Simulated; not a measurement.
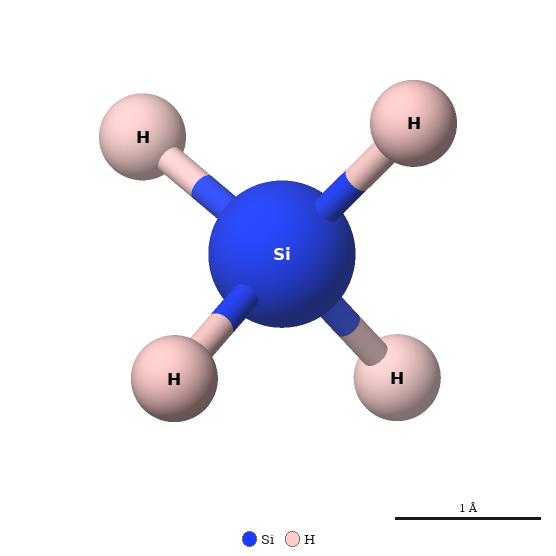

Rendered structure (ball-and-stick style). Every bond is drawn as one stick, whatever its order.

Description:

The molecule is SiH₄. This geometry has Td symmetry. Coordination: 1 Si tetrahedral.

More results for the same structure follow; atom numbers are the same in all pictures, views and colours differ. Computed geometry: PBE0-D4/def2-TZVP optimisation.

**Shape**

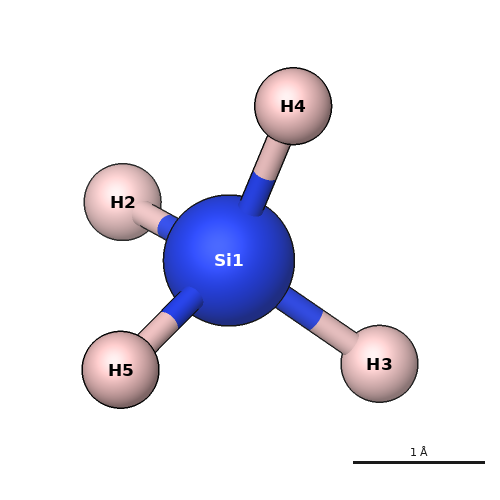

Give the bond lengths.

```tsv
bond	length (Å)
Si1–H2	1.485
Si1–H3	1.485
Si1–H4	1.485
Si1–H5	1.485
```

**Vibrations**

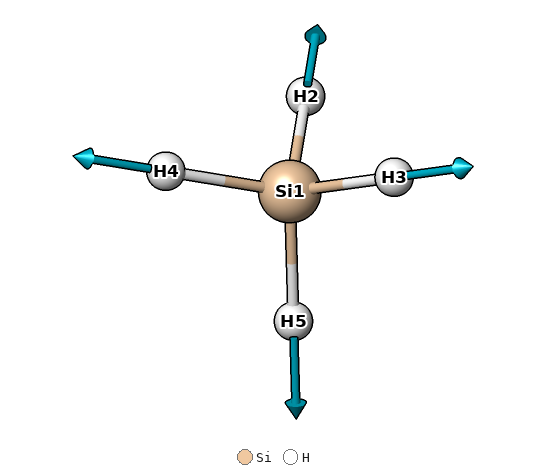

The arrows show one normal mode. Harmonic vibrations computed with RKS PBE0-D4/def2-TZVP at a stationary point of the same level.

Describe the motion.

Answer. Mostly in-phase stretching of 4 Si–H bonds.

Estimate its harmonic wavenumber.

Answer. 2235 cm⁻¹; it is mode 6 of 9 counted from the lowest.

**Charges**

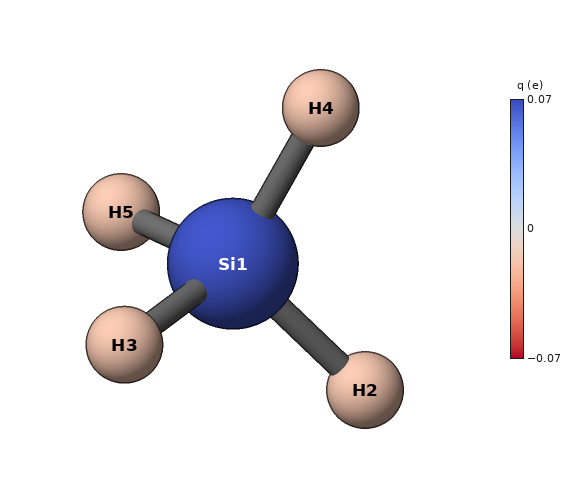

Atoms are coloured by their Mulliken charges. Level of theory: RKS PBE0-D4/def2-TZVP.

Give the Mulliken charges atom by atom.

```json
{"atom": "Si1", "value (e)": "0.07"}
{"atom": "H2", "value (e)": "−0.02"}
{"atom": "H3", "value (e)": "−0.02"}
{"atom": "H4", "value (e)": "−0.02"}
{"atom": "H5", "value (e)": "−0.02"}
```

**Electronic properties**

Properties computed with RKS PBE0-D4/def2-TZVPP.

Predict the main results.

- HOMO energy (Kohn–Sham orbital): −9.86 eV
- LUMO energy (Kohn–Sham orbital): 1.06 eV
- HOMO–LUMO gap: 10.92 eV

Mulliken values depend strongly on the basis set and can even reverse the polarity of a bond.

Wall-clock times with 5 atoms in the input: PBE0-D4/def2-TZVPP, 0.46 s; PBE0-D4/def2-TZVP relaxation, 1.4 s; PBE0-D4/def2-TZVP vibrational analysis, 3.5 s. They ran on 4 threads of AMD EPYC 7R13. Launch command: `dft run in.yaml --threads 4 --pin off --events-out ev --progress --plain --max-ram 46080MiB --backend cpu`. The times give a sense of scale, and aren't a controlled comparison. The hosts were shared, so the times are rough. The program was a development build.
